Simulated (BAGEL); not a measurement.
# C3H7O (SMILES C[C](C)O) at UHF/STO-3G (density fitting with qzvpp-jkfit)

Aim: the energy change on altering one bond length of C3H7O at UHF/STO-3G (density fitting with qzvpp-jkfit), from 2 runs. 

The results are computed with BAGEL 1.2.2.

2 further runs of the same task are left out: 2 set aside as unsound or not needed. Runs told in other sessions of the task aren't counted.

### Step 1. The structure to begin with

The species is C3H7O (11 atoms), meant as a doublet with charge 0. As SMILES, `C[C](C)O`. Geometry: relaxed at GFN2-xTB. This is one conformer, not always the lowest.

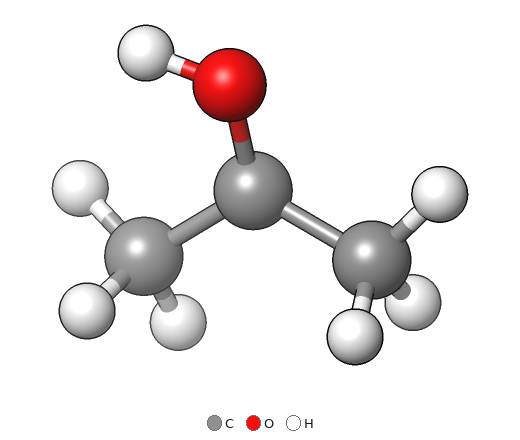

Viewed from a chosen angle; carbon grey, oxygen red, hydrogen white.

### Step 2. The energy at UHF/STO-3G (density fitting with qzvpp-jkfit)

hf.json

```json
{ "bagel" : [

{
  "title" : "molecule",
  "basis" : "sto-3g",
  "df_basis" : "qzvpp-jkfit",
  "angstrom" : true,
  "geometry" : [
    { "atom" : "C", "xyz" : [      -0.512240,       0.840840,      -0.814540 ] },
    { "atom" : "C", "xyz" : [      -0.222720,      -0.319520,       0.070520 ] },
    { "atom" : "C", "xyz" : [       0.776370,      -0.221980,       1.166150 ] },
    { "atom" : "O", "xyz" : [      -0.412620,      -1.597650,      -0.425390 ] },
    { "atom" : "H", "xyz" : [      -1.476560,       0.723930,      -1.312630 ] },
    { "atom" : "H", "xyz" : [      -0.535700,       1.755520,      -0.226960 ] },
    { "atom" : "H", "xyz" : [       0.249630,       0.969330,      -1.597200 ] },
    { "atom" : "H", "xyz" : [       0.506210,       0.573110,       1.860260 ] },
    { "atom" : "H", "xyz" : [       1.782700,      -0.002090,       0.787360 ] },
    { "atom" : "H", "xyz" : [       0.816500,      -1.167200,       1.700450 ] },
    { "atom" : "H", "xyz" : [      -0.971570,      -1.554280,      -1.208020 ] }
  ]
},

{ "title" : "uhf", "nopen" : 1 },

{ "title" : "print", "file" : "orbitals.molden", "orbitals" : true }

]}
```

Started as:

```sh
$ BAGEL_NUM_THREADS=1 BAGEL hf.json > hf.out
```

The program printed:

```text
* using 1 threads per process

  ===============================================================
  ===============================================================

  *** Geometry ***

  { "atom" : "C", "xyz" : [     -0.967993,      1.588957,     -1.539258 ] },
  { "atom" : "C", "xyz" : [     -0.420880,     -0.603805,      0.133263 ] },
  { "atom" : "C", "xyz" : [      1.467127,     -0.419481,      2.203704 ] },
  { "atom" : "O", "xyz" : [     -0.779739,     -3.019121,     -0.803871 ] },
  { "atom" : "H", "xyz" : [     -2.790294,      1.368029,     -2.480511 ] },
  { "atom" : "H", "xyz" : [     -1.012326,      3.317452,     -0.428892 ] },
  { "atom" : "H", "xyz" : [      0.471732,      1.831768,     -3.018271 ] },
  { "atom" : "H", "xyz" : [      0.956598,      1.083021,      3.515382 ] },
  { "atom" : "H", "xyz" : [      3.368815,     -0.003950,      1.487895 ] },
  { "atom" : "H", "xyz" : [      1.542961,     -2.205688,      3.213385 ] },
  { "atom" : "H", "xyz" : [     -1.836001,     -2.937164,     -2.282827 ] },

  Number of auxiliary basis functions:      428

  Since a DF basis is specified, we compute 2- and 3-index integrals:
    o Being stored without compression. Storage requirement is 0.002 GB

  Number of basis functions:       27
  Number of electrons      :       33

    * METHOD: MOLECULE                             0.13

  *** Open-shell HF ***

  === Nuclear Repulsion ===
   125.8686580807

      * DIIS with orbital gradients will be used.

  === UHF iteration (sto-3g) ===
      0       -190.03167502          0.02615442           0.02
      1       -190.08188580          0.00724690           0.02
      2       -190.08706619          0.00263801           0.02
      3       -190.08794999          0.00106995           0.02
      4       -190.08838770          0.00039185           0.02
      5       -190.08848552          0.00005322           0.02
      6       -190.08849047          0.00001699           0.02
      7       -190.08849173          0.00000652           0.02
      8       -190.08849209          0.00000280           0.02
      9       -190.08849222          0.00000063           0.02
     10       -190.08849222          0.00000025           0.02
     11       -190.08849222          0.00000011           0.02
     12       -190.08849222          0.00000005           0.02
     13       -190.08849222          0.00000001           0.02
     14       -190.08849222          0.00000000           0.02
    * SCF iteration converged.

    * S^2 (UHF) is 0.7611

    * Permanent dipole moment:
           (    0.180515,    -0.404357,     0.320198) a.u.

    * METHOD: UHF                                  0.38

    * METHOD: PRINT                                0.00

  ===============================================================
```

Wall time 0.64 s (1 thread of Arm Neoverse V1, shared host); peak memory 0.077 GiB.

### Step 3. The distorted shape at the same level

input.json

```json
{ "bagel": [

{
  "title": "molecule",
  "basis": "sto-3g",
  "df_basis": "qzvpp-jkfit",
  "angstrom": true,
  "geometry": [
    { "atom": "C", "xyz": [      -0.232747,       0.819154,      -0.423200 ] },
    { "atom": "C", "xyz": [       0.056773,      -0.341206,       0.461860 ] },
    { "atom": "C", "xyz": [       1.055863,      -0.243666,       1.557490 ] },
    { "atom": "O", "xyz": [      -0.133127,      -1.619336,      -0.034050 ] },
    { "atom": "H", "xyz": [      -1.197067,       0.702244,      -0.921290 ] },
    { "atom": "H", "xyz": [      -0.256207,       1.733834,       0.164380 ] },
    { "atom": "H", "xyz": [       0.529123,       0.947644,      -1.205860 ] },
    { "atom": "H", "xyz": [       0.785703,       0.551424,       2.251600 ] },
    { "atom": "H", "xyz": [       2.062193,      -0.023776,       1.178700 ] },
    { "atom": "H", "xyz": [       1.095993,      -1.188886,       2.091790 ] },
    { "atom": "H", "xyz": [      -0.971570,      -1.554280,      -1.208020 ] }
  ]
},

{ "title": "uhf", "nopen": 1 },

{ "title": "print", "file": "orbitals.molden", "orbitals": true }

]}
```

Started as:

```sh
$ BAGEL_NUM_THREADS=1 BAGEL input.json > input.out
```

The program printed:

```text
* using 1 threads per process

  ===============================================================
  ===============================================================

  *** Geometry ***

  { "atom" : "C", "xyz" : [     -0.439828,      1.547977,     -0.799732 ] },
  { "atom" : "C", "xyz" : [      0.107285,     -0.644786,      0.872789 ] },
  { "atom" : "C", "xyz" : [      1.995292,     -0.460462,      2.943230 ] },
  { "atom" : "O", "xyz" : [     -0.251574,     -3.060102,     -0.064345 ] },
  { "atom" : "H", "xyz" : [     -2.262129,      1.327049,     -1.740986 ] },
  { "atom" : "H", "xyz" : [     -0.484161,      3.276471,      0.310633 ] },
  { "atom" : "H", "xyz" : [      0.999898,      1.790788,     -2.278745 ] },
  { "atom" : "H", "xyz" : [      1.484763,      1.042040,      4.254907 ] },
  { "atom" : "H", "xyz" : [      3.896980,     -0.044930,      2.227420 ] },
  { "atom" : "H", "xyz" : [      2.071127,     -2.246669,      3.952910 ] },
  { "atom" : "H", "xyz" : [     -1.836001,     -2.937164,     -2.282827 ] },

  Number of auxiliary basis functions:      428

  Since a DF basis is specified, we compute 2- and 3-index integrals:
    o Being stored without compression. Storage requirement is 0.002 GB

  Number of basis functions:       27
  Number of electrons      :       33

    * METHOD: MOLECULE                             0.13

  *** Open-shell HF ***

  === Nuclear Repulsion ===
   123.8979331216

      * DIIS with orbital gradients will be used.

  === UHF iteration (sto-3g) ===
      0       -189.76057685          0.04788534           0.02
      1       -189.83925068          0.04264665           0.02
      2       -189.89022570          0.02675215           0.02
      3       -189.93391664          0.00444444           0.02
      4       -189.94836352          0.00434418           0.02
      5       -189.96002522          0.00401610           0.02
      6       -189.98384476          0.00195151           0.02
      7       -189.98040811          0.00275988           0.02
      8       -189.98644112          0.00136872           0.02
      9       -189.98954287          0.00100896           0.02
     10       -189.99004785          0.00061951           0.02
     11       -189.99038163          0.00045551           0.02
     12       -189.99089122          0.00031502           0.02
     13       -189.99101724          0.00023333           0.02
     14       -189.99116139          0.00009203           0.02
     15       -189.99116818          0.00004051           0.02
     16       -189.99117002          0.00002076           0.02
     17       -189.99117177          0.00001054           0.02
     18       -189.99117218          0.00000736           0.02
     19       -189.99117230          0.00000403           0.02
     20       -189.99117233          0.00000191           0.02
     21       -189.99117234          0.00000068           0.02
     22       -189.99117234          0.00000018           0.02
     23       -189.99117234          0.00000006           0.02
     24       -189.99117234          0.00000003           0.02
     25       -189.99117234          0.00000003           0.02
     26       -189.99117234          0.00000002           0.02
     27       -189.99117234          0.00000001           0.02
     28       -189.99117234          0.00000001           0.02
     29       -189.99117234          0.00000001           0.02
    * SCF iteration converged.

    * S^2 (UHF) is 1.2555

    * Permanent dipole moment:
           (   -0.022939,    -0.450737,     0.034402) a.u.

    * METHOD: UHF                                  0.70

    * METHOD: PRINT                                0.00

  ===============================================================
```

Wall time 0.97 s (1 thread of Arm Neoverse V1, shared host); peak memory 0.077 GiB.

### Step 4. Summary of results

Level: UHF/STO-3G (density fitting with qzvpp-jkfit).

| quantity | value |
| --- | --- |
| first shape: total energy | -190.08849 Eh |
| first shape: dipole moment | 1.39 D |
| first shape: ⟨S²⟩ | 0.761 |
| distorted shape: total energy | -189.99117 Eh |
| distorted shape: dipole moment | 1.15 D |
| distorted shape: ⟨S²⟩ | 1.256 |
| energy change with the O4–H11 bond stretched from 0.963 to 1.444 Å | 2.648 eV |

What this shows: With the O4–H11 bond stretched from 0.963 to 1.444 Å the energy rises by 2.65 eV (61 kcal/mol). The first shape isn't relaxed at this level, so the change isn't measured from a minimum. The minimal basis adds a large error of its own. ⟨S²⟩ (distorted shape) is 1.26 where a pure doublet has 0.75: the reference is spin-contaminated.
